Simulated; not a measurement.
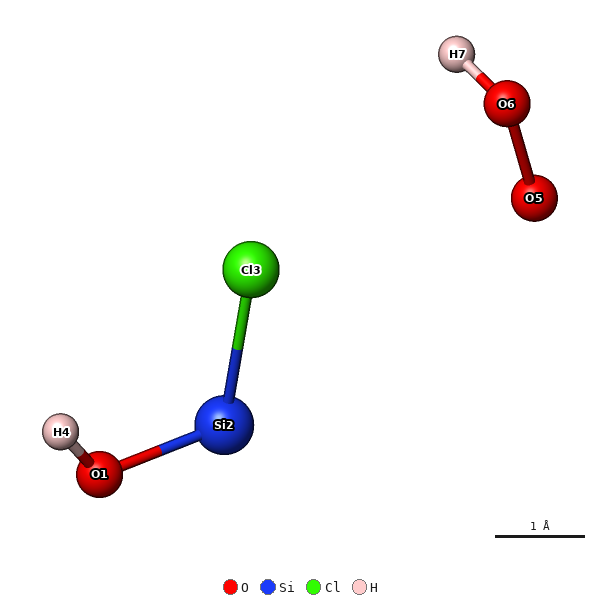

*The structure as given in the input (ball-and-stick view, seen at a tilt; atoms are numbered from 1 in the order of the input).*

Bond lengths as drawn: Cl–Si 2.11 Å, H–O 0.96 Å, O–O 1.46 Å and O–Si 1.64 Å.

Single-point calculation of SiH₂ClO₃ (charge −1)

- system: SiH₂ClO₃, charge −1
- method: wB97X/pcseg-1, RKS

Input file:
```yaml
crystal:
  periodic: [false, false, false]
  atoms:
    - {symbol: O, position_ang: [-0.925680, 0.465220, -0.303620]}
    - {symbol: Si, position_ang: [-0.448080, -0.774680, 0.652070]}
    - {symbol: Cl, position_ang: [1.648420, -0.685980, 0.426480]}
    - {symbol: H, position_ang: [-0.274680, 0.995420, -0.774930]}
    - {symbol: O, position_ang: [-0.017440, -7.085130, 2.052400]}
    - {symbol: O, position_ang: [1.265660, -6.654800, 1.511150]}
    - {symbol: H, position_ang: [1.286420, -7.161160, 0.692090]}
basis:
  gaussian:
    orbitals: pcseg-1.json
total_charge: -1
hamiltonian:
  xc: {name: wB97X}
```

Machine: 1 thread of Intel Xeon @ 2.70GHz, 189 GiB of memory available, shared host.

Run as:
```bash
dft run job.yaml --threads 1 --pin off --max-ram 2610MiB --events-out events.jsonl --progress --plain --runs-dir runs
```

What the program printed:
```
Functional definition: wB97X
  name "wB97X"
  parameter omega = 0.3/bohr
  parameter cx = 0.157706
  parameter cx1 = 0.726479
  parameter cx2 = 1.04760
  parameter cx3 = -5.70635
  parameter cx4 = 13.2794
  parameter css1 = -4.33879
  parameter css2 = 18.2308
  parameter css3 = -31.7430
  parameter css4 = 17.2901
  parameter cos1 = 2.37031
  parameter cos2 = -11.3995
  parameter cos3 = 6.58405
  parameter cos4 = -3.78132
  exchange = spin_sum(e_x_unif_sr(omega)*poly(b97_u_x, 1 - cx, cx1, cx2, cx3, cx4)) + cx*exact_x_sr(omega)
      + exact_x_lr(omega)
  correlation = spin_sum(e_c_pw_same_spin*poly(b97_u_same, 1, css1, css2, css3, css4))
      + integral(e_c_pw_opposite_spin*poly(b97_u_opposite, 1, cos1, cos2, cos3, cos4))
827 factors; integrals over basis functions are off by at most 1.3e-3 eV
212 factors; integrals over basis functions are off by at most 2.1e-5 eV
mean field evaluation 1: about -26564.0576 eV, gradient 4.2e1 eV
mean field evaluation 2: about -26531.3882 eV, gradient 9.1e1 eV
mean field evaluation 4: about -26567.0162 eV, gradient 1.6e1 eV
mean field evaluation 8: about -26567.5550 eV, gradient 5.7e-1 eV
mean field evaluation 16: about -26567.6704 eV, gradient 6.8e-3 eV
mean field evaluation 32: about -26567.5725 eV, gradient 2.1e0 eV
mean field -26567.68504697 eV, -976.3444172523 hartree, gradient 1.5e-5 eV, S^2 0.000000; 2 other end points of the search recorded, 0 dependent functions left out
reference -26567.68501028 eV, -976.3444159042 hartree; 29, 29 occupied and 59, 59 virtual orbitals, 827 factors
Total energy: -26567.68501028 eV, -976.3444159042 hartree
```

Key numbers:

```csv
quantity,value
outcome,converged
total energy,−976.344416 hartree
basis functions,88
SCF solution under orbital rotations,stable
wall time,9 s
peak memory,0.22 GiB
```
